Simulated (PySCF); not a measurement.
**NMR shielding calculation of C7H5FO2**

- system: C7H5FO2, SMILES O=C(O)c1cccc(F)c1
- method: GIAO WP04/pcSseg-1 NMR shielding, non-relativistic, IEF-PCM water (PySCF 2.14.0)

The geometry comes from this level: GFN2-xTB. Figures and captions count atoms from 1; the log counts them from 0 in places.

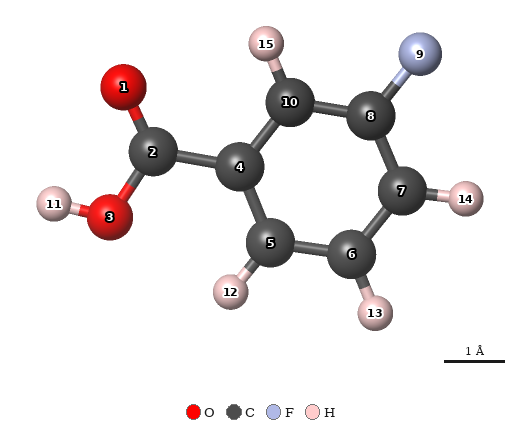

**Figure 1.** The input geometry (ball-and-stick view, seen on its broad side; atoms are numbered from 1 in the order of the input). Bond lengths as drawn: C–C 1.38 to 1.48 Å, C–F 1.35 Å, C–H 1.08 Å, C–O 1.20 to 1.34 Å and H–O 0.97 Å.

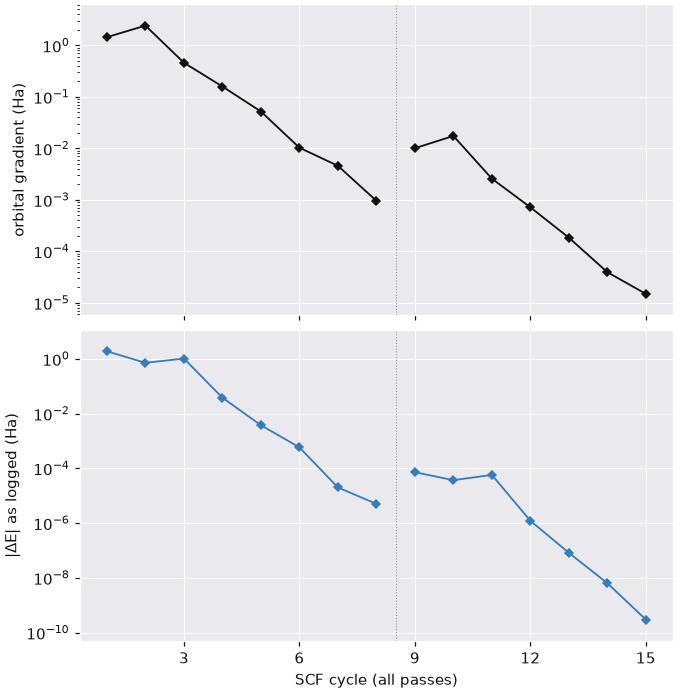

**Figure 2.** Convergence of the self-consistent field: orbital gradient and size of the energy change against the SCF cycle. The dotted line marks the change from a coarse to the final integration grid. The first 8 cycles use a coarse grid, the final grid takes over at cycle 9, and the field converges after 15 cycles in all.

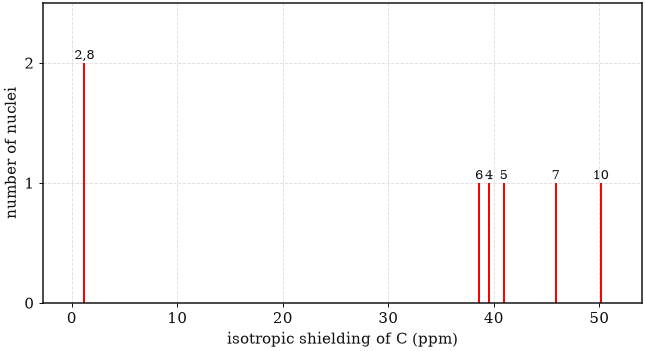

**Figure 3.** Isotropic shieldings of the carbon nuclei in this fixed geometry, labelled by atom number; shielding grows to the right, so chemical shift grows to the left. The least shielded is C2 (1.1 ppm), the most shielded C10 (50.1 ppm).

The input and output of the run follow.

**Input file**
```
{"job": {"xc": "WP04", "basis": "pcSseg-1", "solvent": "water", "kind": "nmr", "pop": false}, "charge": 0, "multiplicity": 1}
O      2.637294     1.338196     0.370917
C      2.071769     0.276652     0.304676
O      2.736330    -0.888115     0.318141
C      0.601817     0.112506     0.201148
C      0.008342    -1.144817     0.125459
C     -1.367377    -1.253787     0.028415
C     -2.161804    -0.119513     0.006495
C     -1.553768     1.122819     0.082474
F     -2.325574     2.225811     0.060356
C     -0.184337     1.261702     0.179582
H      3.689295    -0.720037     0.385937
H      0.629818    -2.025629     0.143123
H     -1.827791    -2.228027    -0.030986
H     -3.235923    -0.184430    -0.068296
H      0.277495     2.234660     0.237696
```

The first line tells a small driver script what to run in PySCF; the rest is the geometry in Å.

Run as:
```bash
OMP_NUM_THREADS=1 python <driver script> task.json out
```

**Output**
```
coarse grid: 13960 points
cycle   1  E = -530.5902701604  dE =  1.900e+00  |g| = 1.451e+00  |ddm| = 4.100e+00
cycle   2  E = -529.8656899552  dE =  7.246e-01  |g| = 2.428e+00  |ddm| = 3.377e+00
cycle   3  E = -530.8978851233  dE = -1.032e+00  |g| = 4.620e-01  |ddm| = 2.628e+00
cycle   4  E = -530.9363041715  dE = -3.842e-02  |g| = 1.595e-01  |ddm| = 4.380e-01
cycle   5  E = -530.9400883383  dE = -3.784e-03  |g| = 5.220e-02  |ddm| = 1.242e-01
cycle   6  E = -530.9406764983  dE = -5.882e-04  |g| = 1.034e-02  |ddm| = 5.109e-02
cycle   7  E = -530.9406966349  dE = -2.014e-05  |g| = 4.604e-03  |ddm| = 1.113e-02
cycle   8  E = -530.9407016903  dE = -5.055e-06  |g| = 9.630e-04  |ddm| = 4.041e-03
final grid: 139336 points
cycle   9  E = -531.0644741094  dE = -7.247e-05  |g| = 1.013e-02  |ddm| = 7.204e-02
cycle  10  E = -531.0644368693  dE =  3.724e-05  |g| = 1.748e-02  |ddm| = 2.361e-02
cycle  11  E = -531.0644946923  dE = -5.782e-05  |g| = 2.591e-03  |ddm| = 1.547e-02
cycle  12  E = -531.0644959135  dE = -1.221e-06  |g| = 7.197e-04  |ddm| = 2.298e-03
cycle  13  E = -531.0644959956  dE = -8.210e-08  |g| = 1.851e-04  |ddm| = 6.324e-04
cycle  14  E = -531.0644960020  dE = -6.381e-09  |g| = 3.955e-05  |ddm| = 1.870e-04
cycle  15  E = -531.0644960023  dE = -2.989e-10  |g| = 1.501e-05  |ddm| = 4.519e-05
converged SCF energy = -531.0644960023

GIAO shielding tensors (ppm)
atom      isotropic    diamagn.    paramagn.     s11        s22        s33       span
  0 O      -58.567     405.274    -463.841   -264.346   -200.303    288.947    553.293
  1 C        1.080     248.091    -247.011    -94.509     37.364     60.386    154.895
  2 O      123.361     394.839    -271.477    -34.090    167.784    236.390    270.480
  3 C       39.532     260.803    -221.271    -51.396     26.843    143.149    194.545
  4 C       40.930     250.641    -209.711    -60.367     15.412    167.744    228.111
  5 C       38.596     255.791    -217.196    -67.471     18.741    164.517    231.987
  6 C       45.853     256.323    -210.470    -42.210     22.364    157.405    199.615
  7 C        1.298     256.558    -255.259    -81.407     18.360     66.943    148.349
  8 F      297.093     481.584    -184.491    221.531    316.273    353.475    131.943
  9 C       50.128     252.072    -201.944    -34.293     24.970    159.708    194.001
 10 H       24.321      27.344      -3.023     20.174     20.225     32.565     12.391
 11 H       23.800      32.677      -8.877     19.513     23.395     28.492      8.978
 12 H       24.193      30.160      -5.967     20.703     24.799     27.076      6.373
 13 H       24.313      28.758      -4.445     20.901     24.466     27.572      6.670
 14 H       23.942      32.150      -8.207     19.575     23.628     28.624      9.049
```

**Summary**

| quantity | value |
| --- | --- |
| outcome | converged |
| total energy | −531.064496 hartree |
| HOMO | −8.75 eV |
| LUMO | −3.84 eV |
| dipole moment | 4.01 D |
| isotropic shielding, O | −58.6 to 123.4 ppm |
| isotropic shielding, C | 1.1 to 50.1 ppm |
| isotropic shielding, F | 297.1 ppm |
| isotropic shielding, H | 23.8 to 24.3 ppm |
| hardware | 1 CPU thread, shared host |
| wall time | 22 s |
| peak memory | 0.96 GiB |

Hardware used: one thread of Arm Neoverse V2. The machine was shared with other jobs.
